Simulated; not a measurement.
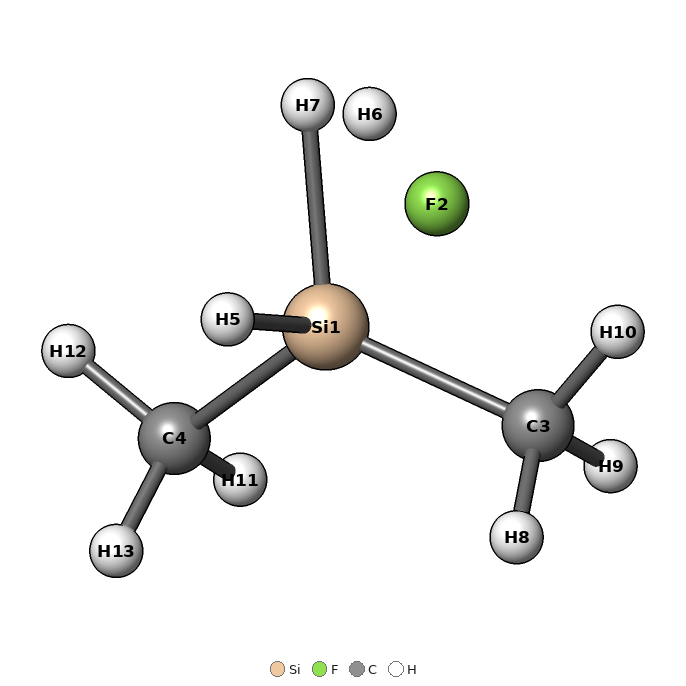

Sticks follow a distance rule. Harmonic vibrations computed with RKS PBE0-D4/def2-TZVP at a stationary point of the same level.

Is this a minimum or a saddle point?

A first-order saddle point: one imaginary frequency, 1031i cm⁻¹.

List the wavenumbers.

33 modes: 1031i, 129, 148, 177, 196, 286, 299, 535, 640, 646, 726, 786, 809, 885, 933, 959, 1131, 1145, 1277, 1281, 1441, 1445, 1447, 1453, 1772, 2118, 2158, 3050, 3055, 3128, 3132, 3155, 3162 cm⁻¹.

Timing: the PBE0-D4/def2-TZVP vibrational analysis behind this (13 atoms in its input) took 10 min of wall time on 4 threads of AMD EPYC. The host was shared, so the time is rough. The program was a development build.
